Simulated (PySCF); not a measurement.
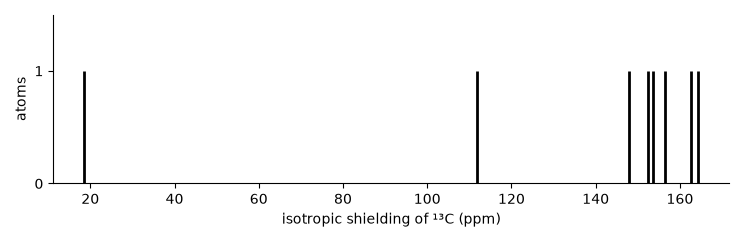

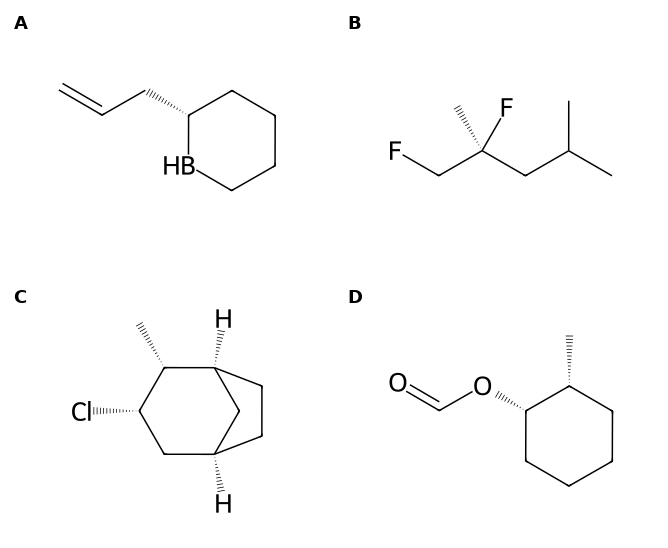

The sticks are computed shieldings of one of the molecules, for one fixed geometry (PBE0-D3(BJ)/def2-SVP) with near-equal lines merged to their mean. Low shielding means a high chemical shift. Method: GIAO PBE0/pcSseg-1 NMR shielding, non-relativistic, IEF-PCM benzene (PySCF 2.14.0).

> Which molecule gives this pattern?

D, `C[C@@H]1CCCC[C@@H]1OC=O`. Its 8 C atoms give lines at 18.5, 111.7, 148.0, 152.4, 153.6, 156.4, 162.5, 164.4 ppm.

Timing: 4 timed runs behind this (PBE0/pcSseg-1 NMR shielding; inputs of 23 to 25 atoms) took 81 s to 1.9 min of wall time each, on one thread (processor not recorded).
